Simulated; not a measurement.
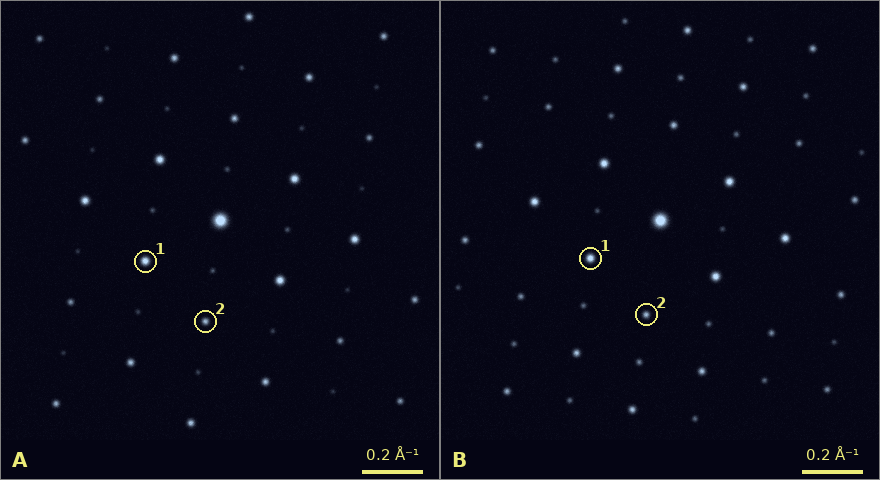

Kinematic electron diffraction patterns (200 kV, B = 0.5 Å², same scale) along [110] of the run's own cell, for the start and the end of one relaxation of CuSbI4 with DFT, PAW plane waves, pbe. k mesh 4×4×4. The start is a generated model structure, and the relaxation ends in the nearest stationary point of its symmetry, not necessarily the ground state. Spot 1 is -1 1 1 and spot 2 is 0 0 2 in both.

Start structure:

```
I Sb Cu
1.0
     0.00000    6.19536    0.00000
     6.19536    0.00000    0.00000
     3.09768    3.09768   -5.81682
I Sb Cu
4 1 1
Direct
  0.63705 0.62495 0.24778
  0.37505 0.88483 0.75222
  0.11517 0.12727 0.24778
  0.87273 0.36295 0.75222
  0.75000 0.25000 0.50000
  0.50000 0.50000 0.00000
```

Which pattern belongs to the start structure, and which to the relaxed one?

A is the start: its cell gives d(1) = 3.499 Å, d(2) = 2.908 Å and an angle of 53.0°. B is the relaxed structure, with d(1) = 3.756 Å (+7.3 %), d(2) = 3.113 Å (+7.0 %) and 52.9°.

What did the relaxation do to the structure and the energy?

The volume changed by +23.7 % to 46.04 Å³ an atom; with the mean shift removed, the atoms moved by up to 0.27 Å relative to the cell (I most); the space group stayed I-4 (No. 82); the free energy fell by 400 meV an atom. Relaxed cell: a = 6.661 Å, b = 6.661 Å, c = 7.807 Å, α = 64.75°, β = 64.75°, γ = 90.00°.

Timing: the run behind this (6 atoms in its input) took 2.8 min on 2 threads of Arm Neoverse N1, with a peak memory of 0.65 GiB. Command: `dft run input.yaml --threads 2 --pin off --max-ram 2560MiB --backend cpu --events-out ev --progress --plain --runs-dir out`. The host was shared with other jobs. The program was a development build.
